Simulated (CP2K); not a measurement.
**C2HF2 (SMILES [CH]=C(F)F): GFN2-xTB**

Aim: the vertical ionisation energy of C2HF2 at GFN2-xTB, from 2 runs. 

The results are computed with CP2K 2026.2.

5 further runs of the same task are left out: 3 that didn't finish, 2 set aside as unsound or not needed.

## Step 1: The structure to begin with

C2HF2 has 5 atoms, charge 0, and is taken as a doublet. As SMILES, `[CH]=C(F)F`. The coordinates come from a PBE0-D4/def2-TZVP relaxation.

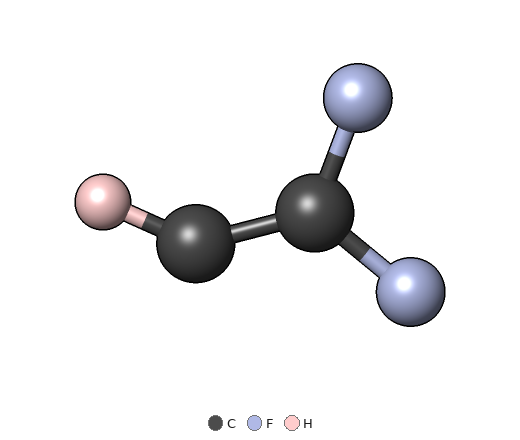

The structure, seen from a chosen angle (carbon dark grey, fluorine light blue, hydrogen pink).

## Step 2: The energy at GFN2-xTB

qs.inp

```
&GLOBAL
  PROJECT qs
  RUN_TYPE ENERGY
  PRINT_LEVEL MEDIUM
&END GLOBAL
&FORCE_EVAL
  METHOD Quickstep
  &DFT
    CHARGE 0
    MULTIPLICITY 2
    SPIN_POLARIZED T
    &QS
      METHOD XTB
      EPS_DEFAULT 1.0E-10
      &XTB
        GFN_TYPE TBLITE
        &TBLITE
          METHOD GFN2
        &END TBLITE
        CHECK_ATOMIC_CHARGES F
      &END XTB
    &END QS
    &POISSON
      PERIODIC NONE
      POISSON_SOLVER ANALYTIC
    &END POISSON
    &SCF
      SCF_GUESS ATOMIC
      EPS_SCF 1.0E-06
      MAX_SCF 150
      ADDED_MOS 8
      &DIAGONALIZATION
        ALGORITHM STANDARD
      &END DIAGONALIZATION
      &MIXING
        METHOD DIRECT_P_MIXING
        ALPHA 0.4
      &END MIXING
      &SMEAR ON
        METHOD FERMI_DIRAC
        ELECTRONIC_TEMPERATURE [K] 300
        FIXED_MAGNETIC_MOMENT 1.0
      &END SMEAR
    &END SCF
    &PRINT
      &MOMENTS
        PERIODIC F
        REFERENCE COM
        MAX_MOMENT 1
      &END MOMENTS
      &MO ON
        ENERGIES T
        OCCUPATION_NUMBERS T
        NDIGITS 6
        &EACH
          QS_SCF 0
        &END EACH
        ADD_LAST NUMERIC
      &END MO
      &HIRSHFELD OFF
      &END HIRSHFELD
    &END PRINT
  &END DFT
  &SUBSYS
    &CELL
      ABC [angstrom] 17.7 18.9 17.5
      PERIODIC NONE
    &END CELL
    &COORD
      C     -0.028200     0.912700    -0.014900
      C      0.163600    -0.366100     0.124600
      F      1.043800    -0.911700     0.932500
      F     -0.492600    -1.313200    -0.520300
      H     -0.636600     1.604500    -0.563400
    &END COORD
    &TOPOLOGY
      &CENTER_COORDINATES
      &END CENTER_COORDINATES
    &END TOPOLOGY
  &END SUBSYS
&END FORCE_EVAL
```

Command:

```console
$ OMP_NUM_THREADS=1 cp2k.psmp qs.inp > qs.out
```

Standard output:

```text
CP2K| version string:                                       CP2K version 2026.2
[...]
 GLOBAL| Method name                                                        CP2K
[...]
 GLOBAL| Run type                                                         ENERGY
[...]
 *** WARNING in qs_environment.F:2191 :: More ADDED_MOs requested for beta ***
 *** spin than available.                                                  ***
[...]
                             - Atoms:                                          5
[...]
                             - Spherical basis functions:                     17
[...]
 Number of electrons:                                                         12
[...]
  *** SCF run converged in    13 steps ***
[...]
  Fermi energy:                                                -0.34691245788058
[...]
 TB_DIPOLE| Moment [Debye]         -0.50630189       1.66725449      -0.42211242
 TB_DIPOLE| Derivative [a.u.]       0.00000000       0.00000000       0.00000000
[...]
 ENERGY| Total FORCE_EVAL ( QS ) energy [hartree]            -14.123363272843461
[...]
```

It took 1.1 s on 1 thread of Intel Xeon Platinum 8375C at 2.90GHz (Ice Lake), shared host; peak memory 0.19 GiB.

## Step 3: The singlet cation at the same level

gas.inp

```
&GLOBAL
 PROJECT gas
 RUN_TYPE ENERGY
 PRINT_LEVEL MEDIUM
&END GLOBAL

&FORCE_EVAL
 METHOD Quickstep
 &DFT
  CHARGE 1
  MULTIPLICITY 1
  &QS
   METHOD XTB
   EPS_DEFAULT 1.0E-10
   &XTB
    GFN_TYPE TBLITE
    &TBLITE
     METHOD GFN2
    &END TBLITE
    CHECK_ATOMIC_CHARGES F
   &END XTB
  &END QS
  # no periodic images
  &POISSON
   PERIODIC NONE
   POISSON_SOLVER ANALYTIC
  &END POISSON
  # SCF settings
  &SCF
   SCF_GUESS ATOMIC
   EPS_SCF 1.0E-06
   MAX_SCF 150
   ADDED_MOS 8
   &DIAGONALIZATION
    ALGORITHM STANDARD
   &END DIAGONALIZATION
   &MIXING
    METHOD DIRECT_P_MIXING
    ALPHA 0.4
   &END MIXING
   &SMEAR ON
    METHOD FERMI_DIRAC
    ELECTRONIC_TEMPERATURE [K] 300
   &END SMEAR
  &END SCF
  &PRINT
   &MOMENTS
    PERIODIC F
    REFERENCE COM
    MAX_MOMENT 1
   &END MOMENTS
   &MO ON
    ENERGIES T
    OCCUPATION_NUMBERS T
    NDIGITS 6
    &EACH
     QS_SCF 0
    &END EACH
    ADD_LAST NUMERIC
   &END MO
   &HIRSHFELD OFF
   &END HIRSHFELD
  &END PRINT
 &END DFT
 # structure
 &SUBSYS
  &CELL
   ABC [angstrom] 17.7 18.9 17.5
   PERIODIC NONE
  &END CELL
  &COORD
   C     -0.028200     0.912700    -0.014900
   C      0.163600    -0.366100     0.124600
   F      1.043800    -0.911700     0.932500
   F     -0.492600    -1.313200    -0.520300
   H     -0.636600     1.604500    -0.563400
  &END COORD
  &TOPOLOGY
   &CENTER_COORDINATES
   &END CENTER_COORDINATES
  &END TOPOLOGY
 &END SUBSYS
&END FORCE_EVAL
```

Command:

```console
$ OMP_NUM_THREADS=1 cp2k.psmp -i gas.inp -o gas.out
```

Standard output:

```text
CP2K| version string:                                       CP2K version 2026.2
[...]
 GLOBAL| Method name                                                        CP2K
[...]
 GLOBAL| Run type                                                         ENERGY
[...]
                             - Atoms:                                          5
[...]
                             - Spherical basis functions:                     17
[...]
 Number of electrons:                                                         22
[...]
  *** SCF run converged in    19 steps ***
[...]
  Fermi energy:                                                -0.77754071576901
[...]
 TB_DIPOLE| Moment [Debye]         -1.57132923       4.66749970      -1.32593722
 TB_DIPOLE| Derivative [a.u.]       0.00000000       0.00000000       0.00000000
[...]
 ENERGY| Total FORCE_EVAL ( QS ) energy [hartree]            -13.523408863807234
[...]
```

Run time: 1.1 s. Hardware: 1 thread of Intel Xeon Platinum 8375C at 2.90GHz (Ice Lake), shared host; peak memory 0.19 GiB.

## Step 4: Summary of results

Level: GFN2-xTB.

```
                                                quantity         value
                             doublet C2HF2: total energy  -14.12336 Eh
doublet C2HF2: dipole moment (from atomic charges alone)        1.79 D
       doublet C2HF2: HOMO energy (highest over α and β)     -11.67 eV
        doublet C2HF2: LUMO energy (lowest over α and β)     -10.35 eV
                        doublet C2HF2: dispersion energy  -3.93 kJ/mol
                            singlet cation: total energy  -13.52341 Eh
                             singlet cation: HOMO energy     -21.37 eV
                             singlet cation: LUMO energy     -20.95 eV
                           singlet cation: HOMO–LUMO gap       0.43 eV
                       singlet cation: dispersion energy  -3.11 kJ/mol
      vertical ionisation energy (to the singlet cation)     16.326 eV
```

**Reading.** Removing an electron at fixed nuclei costs 16.33 eV (376 kcal/mol). Only the singlet of the ionised species was computed; a triplet could lie lower. No empirical shift is applied, and without it xTB methods put this difference several eV too high. The dipole (doublet C2HF2) comes from point charges on the atoms alone, without atomic dipoles, so it is partial.
